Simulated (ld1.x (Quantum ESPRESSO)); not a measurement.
# A TM potential for Br, from input to tests

Do these settings give a usable potential? It is generated, then checked for transferability, scattering, ghosts and hardness.

Program: ld1.x (Quantum ESPRESSO) 7.5. Reference atom: PBEsol, scalar-relativistic, spherical and spin-unpolarised. All values are calculated.

### Step 1. The atom and the settings

Typed settings, in words:

```json
{"element": "bromine (Br, Z = 35)", "type": "norm-conserving Troullier–Martins (Kleinman–Bylander form)", "frozen core": "[Ar] 3d10", "valence charge": "7", "reference configuration": "4s2 4p5", "partial waves": "4s (bound): rc 1.35 bohr; 4p (bound): rc 1.40 bohr; 4d channel at 0.45 Ry: rc 1.55 bohr", "local potential": "all-electron potential smoothed inside 1.05 bohr (lloc = -1)", "core correction": "Bessel-smoothed model core, default radius (core density twice the valence density)"}
```

An earlier all-electron run gives the scale for the radii.

All-electron outer shells of the reference configuration (PBEsol, scalar-relativistic, ld1.x):

| shell | level (eV) | outermost node (bohr) | outermost maximum (bohr) |
| --- | --- | --- | --- |
| 3p | -173.26 | 0.21 | 0.48 |
| 3d | -66.71 | – | 0.43 |
| 4s | -20.13 | 0.67 | 1.41 |
| 4p | -7.85 | 0.70 | 1.66 |

### Step 2. Generating the potential

Contents of Br.in:

```
 &input
   title='Br', zed=35., rel=1, dft='PBESOL', iswitch=3,
   config='[Ar] 3d10 4s2 4p5 4d-2',
   nld=3, rlderiv=1.70, eminld=-3.0, emaxld=5.0, deld=0.02
 /
 &inputp
   pseudotype=2, tm=.true., lloc=-1, rcloc=1.05,
   nlcc=.true., new_core_ps=.true.,
   file_pseudopw='Br.UPF', file_wfcaegen='ae.wfc', file_wfcncgen='nc.wfc', file_beta='beta', file_chi='chi'
 /
3
4S  1  0   2.00   0.00  1.35  1.35  0.0
4P  2  1   5.00   0.00  1.40  1.40  0.0
4D  3  2  -2.00   0.45  1.55  1.55  0.0
 &test
   configts(1)='4s2 4p5'
 /
```

On the command line:

```bash
$ ld1.x < Br.in > Br.out
```

Output in Br.out (without the banner and most projector matrices):

```text
     Program LD1 v.7.5
     --------------------------- All-electron run ----------------------------

     Br
     scalar relativistic calculation

     atomic number is 35.00
     dft =PBESOL   lsd =0 sic =0 latt =0  beta=0.20 tr2=1.0E-14
     Exchange-correlation= PBESOL
                           (   1   4  10   8   0   0   0)
     mesh =1213 r(mesh) =  98.95369 a.u. xmin = -7.00 dx = 0.01250
     1 Ry =  13.60569312 eV, c = 137.03599908

     n l     nl                  e(Ry)          e(Ha)          e(eV)
     1 0     1S 1( 2.00)      -978.1205      -489.0602    -13308.0068
     2 0     2S 1( 2.00)      -127.2866       -63.6433     -1731.8218
     2 1     2P 1( 6.00)      -112.2954       -56.1477     -1527.8567
     3 0     3S 1( 2.00)       -17.4656        -8.7328      -237.6322
     3 1     3P 1( 6.00)       -12.7341        -6.3670      -173.2562
     3 2     3D 1(10.00)        -4.9033        -2.4516       -66.7125
     4 0     4S 1( 2.00)        -1.4798        -0.7399       -20.1335
     4 1     4P 1( 5.00)        -0.5773        -0.2887        -7.8550

     final scf error:  7.4E-15 reached in  39 iterations

     Etot =   -5209.380599 Ry,   -2604.690299 Ha,  -70877.233786 eV

     Ekin =    5321.606074 Ry,    2660.803037 Ha,   72404.139158 eV
     Encl =  -12565.313761 Ry,   -6282.656881 Ha, -170959.803030 eV
     Eh   =    2215.008365 Ry,    1107.504183 Ha,   30136.724081 eV
     Exc  =    -180.681276 Ry,     -90.340638 Ha,   -2458.293996 eV

     normalization and overlap integrals

     s(1S/1S) =  1.000000  <r> =   0.0428  <r2> =    0.0025  r(max) =   0.0279
     s(2S/2S) =  1.000000  <r> =   0.1897  <r2> =    0.0424  r(max) =   0.1584
     s(2P/2P) =  1.000000  <r> =   0.1655  <r2> =    0.0335  r(max) =   0.1280
     s(3S/3S) =  1.000000  <r> =   0.5519  <r2> =    0.3504  r(max) =   0.4817
     s(3P/3P) =  1.000000  <r> =   0.5645  <r2> =    0.3734  r(max) =   0.4817
     s(3D/3D) =  1.000000  <r> =   0.5906  <r2> =    0.4330  r(max) =   0.4305
     s(4S/4S) =  1.000000  <r> =   1.6743  <r2> =    3.2196  r(max) =   1.4115
     s(4P/4P) =  1.000000  <r> =   2.1020  <r2> =    5.2139  r(max) =   1.6606

     ------------------------ End of All-electron run ------------------------

     --------------------- Generating NC pseudopotential ---------------------

      Generating local potential from pseudized AE potential:
      Matching radius rcloc =   1.0500

      Local pseudo, rcloc= 1.046 Estimated cut-off energy=    22.51 Ry

      Computing core charge for nlcc:

       r > 1.06 : true rho core
      Core charge pseudized with two Bessel functions
      Integrated core pseudo-charge :  12.06

      Wfc   4S  rcut= 1.343  Using Troullier-Martins method

      Wfc   4P  rcut= 1.411  Using Troullier-Martins method

      Wfc   4D  rcut= 1.560  Using Troullier-Martins method

     ------------------- End of pseudopotential generation -------------------

     [... the all-electron block is printed once more ...]


     Computing logarithmic derivative in   1.69202
     Computing logarithmic derivative in   1.69202
     Computing the partial wave expansion
     R is outside the sphere for l=    0 j= 0.00
     R is outside the sphere for l=    1 j= 0.00
     R is outside the sphere for l=    2 j= 0.00

     ---------------------- Testing the pseudopotential ----------------------

     Br
     scalar relativistic calculation

     atomic number is 35.00   valence charge is  7.00
     dft =PBESOL   lsd =0 sic =0 latt =0  beta=0.20 tr2=1.0E-14
     mesh =1213 r(mesh) =  98.95369 xmin = -7.00 dx = 0.01250

     n l     nl             e AE (Ry)        e PS (Ry)    De AE-PS (Ry)
     1 0     4S   1( 2.00)       -1.47978       -1.47980        0.00001
     2 1     4P   1( 5.00)       -0.57733       -0.57733       -0.00001

     eps = 8.8E-17  iter =  4

     Etot =   -5209.380599 Ry,   -2604.690299 Ha,  -70877.233786 eV
     Etotps =   -55.836223 Ry,     -27.918111 Ha,    -759.690509 eV

     Ekin =       8.515461 Ry,       4.257731 Ha,     115.858756 eV
     Encl =     -58.515052 Ry,     -29.257526 Ha,    -796.137836 eV
     Ehrt =      22.399058 Ry,      11.199529 Ha,     304.754703 eV
     Ecxc =     -34.900909 Ry,     -17.450454 Ha,    -474.851052 eV
     (Ecc =     -28.850276 Ry,     -14.425138 Ha,    -392.528001 eV)
     Epseu=       6.665219 Ry,       3.332609 Ha,      90.684919 eV

     ---------------------- End of pseudopotential test ----------------------
```

Run time: 1.2 s. Hardware: 1 thread of Neoverse-V2, shared host. (Generation and the later configuration tests together.)

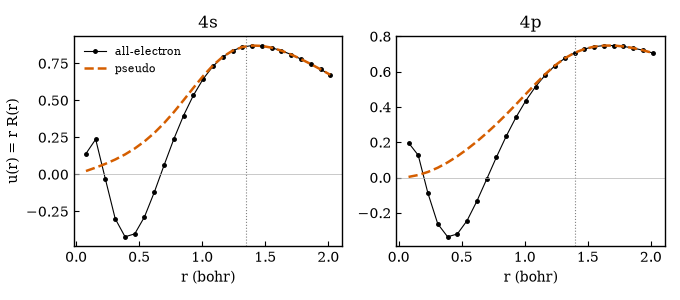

All-electron and pseudo partial waves (4s, 4p), with the matching radii dotted. The curves join 26 sampled radii, too few to resolve the innermost nodes.

### Step 3. Testing the new file in other configurations

Contents of Br.test.in:

```
 &input
   title='Br', zed=35., rel=1, dft='PBESOL', iswitch=2,
   config='[Ar] 3d10 4s2 4p5 4d-2'
 /
 &test
   file_pseudo='Br.UPF', nconf=8,
   configts(1)='4s2 4p5',
   configts(2)='4s2 4p4',
   configts(3)='4s2 4p3',
   configts(4)='4s2 4p2',
   configts(5)='4s1 4p6',
   configts(6)='4s2 4p4.5',
   configts(7)='4s2 4p1',
   configts(8)='4s2 4p5.3'
 /
```

On the command line:

```bash
$ ld1.x < Br.test.in > Br.test.out
```

Br.test.out, the pseudopotential blocks:

```text
     ---------------------- Testing the pseudopotential ----------------------

     Br
     scalar relativistic calculation

     atomic number is 35.00   valence charge is  7.00
     dft =PBESOL   lsd =0 sic =0 latt =0  beta=0.20 tr2=1.0E-14
     mesh =1213 r(mesh) =  98.95369 xmin = -7.00 dx = 0.01250

     n l     nl             e AE (Ry)        e PS (Ry)    De AE-PS (Ry)
     1 0     4S   1( 2.00)       -1.47978       -1.47980        0.00001
     2 1     4P   1( 5.00)       -0.57733       -0.57733       -0.00001

     eps = 1.4E-17  iter =  4

     Etot =   -5209.380599 Ry,   -2604.690299 Ha,  -70877.233786 eV
     Etotps =   -55.836222 Ry,     -27.918111 Ha,    -759.690507 eV

     Ekin =       8.515462 Ry,       4.257731 Ha,     115.858757 eV
     Encl =     -58.515052 Ry,     -29.257526 Ha,    -796.137835 eV
     Ehrt =      22.399057 Ry,      11.199529 Ha,     304.754702 eV
     Ecxc =     -34.900909 Ry,     -17.450454 Ha,    -474.851051 eV
     (Ecc =     -28.850276 Ry,     -14.425138 Ha,    -392.528001 eV)
     Epseu=       6.665219 Ry,       3.332609 Ha,      90.684919 eV

     ---------------------- End of pseudopotential test ----------------------

     ---------------------- Testing the pseudopotential ----------------------

     Br
     [...]
     n l     nl             e AE (Ry)        e PS (Ry)    De AE-PS (Ry)
     1 0     4S   1( 2.00)       -2.23456       -2.23374       -0.00082
     2 1     4P   1( 4.00)       -1.28438       -1.28383       -0.00055

     eps = 8.7E-15  iter = 15

     Etot =   -5208.457936 Ry,   -2604.228968 Ha,  -70864.680322 eV
     Etotps =   -54.913660 Ry,     -27.456830 Ha,    -747.138411 eV
     dEtot_ae =       0.922663 Ry
     dEtot_ps =       0.922562 Ry,   Delta E=       0.000101 Ry

     [...]
     ---------------------- End of pseudopotential test ----------------------

     ---------------------- Testing the pseudopotential ----------------------

     Br
     [...]
     n l     nl             e AE (Ry)        e PS (Ry)    De AE-PS (Ry)
     1 0     4S   1( 2.00)       -3.07656       -3.07506       -0.00151
     2 1     4P   1( 3.00)       -2.07585       -2.07506       -0.00079

     eps = 1.2E-15  iter =  9

     Etot =   -5206.784285 Ry,   -2603.392143 Ha,  -70841.909142 eV
     Etotps =   -53.240464 Ry,     -26.620232 Ha,    -724.373409 eV
     dEtot_ae =       2.596313 Ry
     dEtot_ps =       2.595759 Ry,   Delta E=       0.000555 Ry

     [...]
     ---------------------- End of pseudopotential test ----------------------

     ---------------------- Testing the pseudopotential ----------------------

     Br
     [...]
     n l     nl             e AE (Ry)        e PS (Ry)    De AE-PS (Ry)
     1 0     4S   1( 2.00)       -3.98665       -3.98579       -0.00086
     2 1     4P   1( 2.00)       -2.93419       -2.93495        0.00075

     eps = 1.1E-15  iter =  7

     Etot =   -5204.284670 Ry,   -2602.142335 Ha,  -70807.900139 eV
     Etotps =   -50.740697 Ry,     -25.370349 Ha,    -690.362357 eV
     dEtot_ae =       5.095929 Ry
     dEtot_ps =       5.095525 Ry,   Delta E=       0.000404 Ry

     [...]
     ---------------------- End of pseudopotential test ----------------------

     ---------------------- Testing the pseudopotential ----------------------

     Br
     [...]
     n l     nl             e AE (Ry)        e PS (Ry)    De AE-PS (Ry)
     1 0     4S   1( 1.00)       -1.53804       -1.53798       -0.00007
     2 1     4P   1( 6.00)       -0.62129       -0.62094       -0.00035

     eps = 5.9E-15  iter =  8

     Etot =   -5208.470972 Ry,   -2604.235486 Ha,  -70864.857684 eV
     Etotps =   -54.926365 Ry,     -27.463182 Ha,    -747.311261 eV
     dEtot_ae =       0.909627 Ry
     dEtot_ps =       0.909858 Ry,   Delta E=      -0.000231 Ry

     [...]
     ---------------------- End of pseudopotential test ----------------------

     ---------------------- Testing the pseudopotential ----------------------

     Br
     [...]
     n l     nl             e AE (Ry)        e PS (Ry)    De AE-PS (Ry)
     1 0     4S   1( 2.00)       -1.84461       -1.84423       -0.00038
     2 1     4P   1( 4.50)       -0.91882       -0.91856       -0.00026

     eps = 3.6E-15  iter = 11

     Etot =   -5209.007714 Ry,   -2604.503857 Ha,  -70872.160430 eV
     Etotps =   -55.463332 Ry,     -27.731666 Ha,    -754.617074 eV
     dEtot_ae =       0.372885 Ry
     dEtot_ps =       0.372890 Ry,   Delta E=      -0.000006 Ry

     [...]
     ---------------------- End of pseudopotential test ----------------------

     ---------------------- Testing the pseudopotential ----------------------

     Br
     [...]
     n l     nl             e AE (Ry)        e PS (Ry)    De AE-PS (Ry)
     1 0     4S   1( 2.00)       -4.95126       -4.95476        0.00350
     2 1     4P   1( 1.00)       -3.84632       -3.85355        0.00724  !

     eps = 1.3E-16  iter =  7

     Etot =   -5200.898930 Ry,   -2600.449465 Ha,  -70761.834802 eV
     Etotps =   -47.351017 Ry,     -23.675509 Ha,    -644.243410 eV
     dEtot_ae =       8.481669 Ry
     dEtot_ps =       8.485205 Ry,   Delta E=      -0.003536 Ry

     [...]
     ---------------------- End of pseudopotential test ----------------------

     ---------------------- Testing the pseudopotential ----------------------

     Br
     [...]
     n l     nl             e AE (Ry)        e PS (Ry)    De AE-PS (Ry)
     1 0     4S   1( 2.00)       -1.27510       -1.27530        0.00020
     2 1     4P   1( 5.30)       -0.38590       -0.38600        0.00010

     eps = 4.1E-16  iter =  7

     Etot =   -5209.524788 Ry,   -2604.762394 Ha,  -70879.195587 eV
     Etotps =   -55.980449 Ry,     -27.990224 Ha,    -761.652806 eV
     dEtot_ae =      -0.144190 Ry
     dEtot_ps =      -0.144226 Ry,   Delta E=       0.000037 Ry

     [...]
     ---------------------- End of pseudopotential test ----------------------
```

Excitation and ionisation energies from 4s2 4p5, with the error of the potential.

| valence configuration | charge | ΔE all-electron (eV) | error AE − PS (meV) |
| --- | --- | --- | --- |
| 4s2 4p4 | +1 | 12.553 | +1.4 |
| 4s2 4p3 | +2 | 35.325 | +7.6 |
| 4s2 4p2 | +3 | 69.334 | +5.5 |
| 4s1 4p6 | 0 | 12.376 | -3.1 |
| 4s2 4p4.5 | +0.5 | 5.073 | -0.1 |
| 4s2 4p1 | +4 | 115.399 | -48 |
| 4s2 4p5.3 | -0.3 | -1.962 | +0.5 |

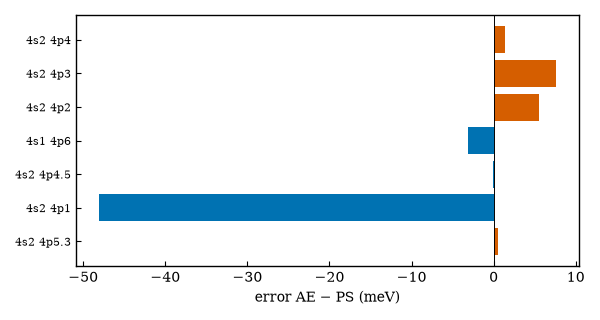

Error of the potential in each test configuration.

### Step 4. Logarithmic derivatives

Taken from the files of the generation run. The phase is arctan(r·u′/u) with u = r·R, unwrapped, with energies in Ry. A pole is an energy at which the radial function vanishes at the test radius. The pseudo phase is shifted by a multiple of π to meet the all-electron one at the reference energy. Levels narrower than the energy grid can be missing from the poles. The last column is the largest difference on the grid between −1 and +1 Ry.

| channel | radius (bohr) | reference (Ry) | poles AE | poles PS | window around the reference with phases within 0.05 rad (Ry) | largest difference near zero (rad) |
| --- | --- | --- | --- | --- | --- | --- |
| s | 1.69 | -1.48 | 2.51 | 2.50 | the whole range | 0.001 |
| p | 1.69 | -0.58 | 4.49 | 3.06 | below 2.2 | 0.020 |
| d | 1.69 | 0.45 | none | 4.82 | below 1.6 | 0.007 |

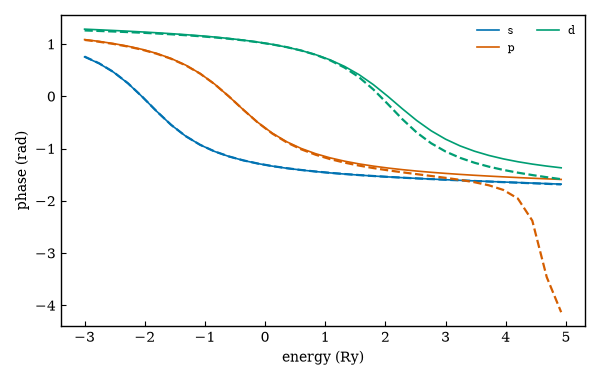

Phases by channel: all-electron solid, pseudo dashed.

### Step 5. Cutoff and ghost test in a Bessel basis

This step uses the generator's waves and projectors in a separate script. Basis: spherical Bessel functions vanishing at 20 bohr, q² up to the cutoff; potential fixed at the reference.

All-electron valence levels (Ry): 4s -1.4798, 4p -0.5773. The lowest levels of each channel (Ry) by cutoff; the last column sums, over occupied levels, occupation times the distance from the level at 400 Ry. A positive value at high cutoff is not a bound level.

```
cutoff (Ry)     s #1     s #2     p #1    d #1    f #1  Σ f·Δε (mRy)
          8  -1.3945  -0.0304  -0.5644  0.0717  0.1180         235.4
         12  -1.4296  -0.0305  -0.5682  0.0716  0.1180         146.3
         18  -1.4633  -0.0310  -0.5715  0.0716  0.1180          62.0
         25  -1.5148  -0.9888  -0.5754  0.0716  0.1180          79.6
         35  -3.7650  -1.4664  -0.5761  0.0716  0.1180          33.0
         45  -5.2009  -1.4760  -0.5764  0.0716  0.1180          12.1
         50  -5.7004  -1.4783  -0.5767  0.0716  0.1180           6.2
         55  -5.9181  -1.4790  -0.5769  0.0716  0.1180           3.6
         70  -6.2262  -1.4794  -0.5772  0.0715  0.1180           1.6
         90  -6.3030  -1.4796  -0.5772  0.0715  0.1180           1.0
        110  -6.3139  -1.4797  -0.5773  0.0715  0.1180           0.2
        400  -6.3183  -1.4798  -0.5773  0.0715  0.1180           0.0
```

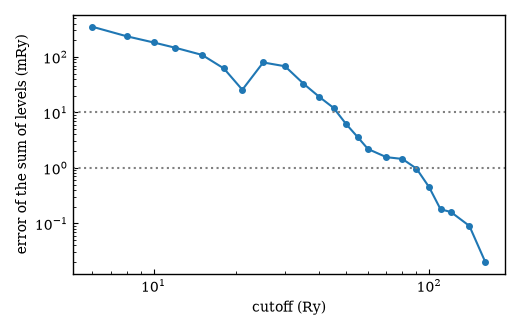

Occupation-weighted error of the valence levels against the cutoff; the dotted lines mark 10 and 1 mRy.

The sum stays within 10 mRy from 50 Ry and within 1 mRy from 90 Ry. The sum leaves out empty levels, which can need more. Ghost test: ghost state, bound below the all-electron valence or empty levels of the same l: s at -86.0 eV.

### Step 6. Outcome

| quantity | value |
| --- | --- |
| cutoffs for 10 and 1 mRy, occupied levels | 50 Ry and 90 Ry |
| bound ghosts | s at -85.96 eV |
| largest test error (AE − PS) | -48 meV, for 4s2 4p1 |
| largest phase difference near zero energy, channels read | 0.020 rad |

In words: A bound ghost (s) makes it unfit for use: electrons can fall into a state that the atom doesn't have. The worst unpolarised test, 4s2 4p1, is off by 48 meV on 115.4 eV; by total energies transferability rates as fair. That test lies far up in energy; among those under 40 eV, nearer to bonding, the largest error is 7.6 meV. It counts as of middling hardness, with 50 Ry needed at the looser tolerance. The slowest occupied level is 4s: taken alone it needs 55 Ry to come within 1 mRy, against 45 Ry for 4p. Near zero energy the phases of the channels with partial waves agree within 0.020 rad. All of this concerns the isolated atom, not yet a solid.
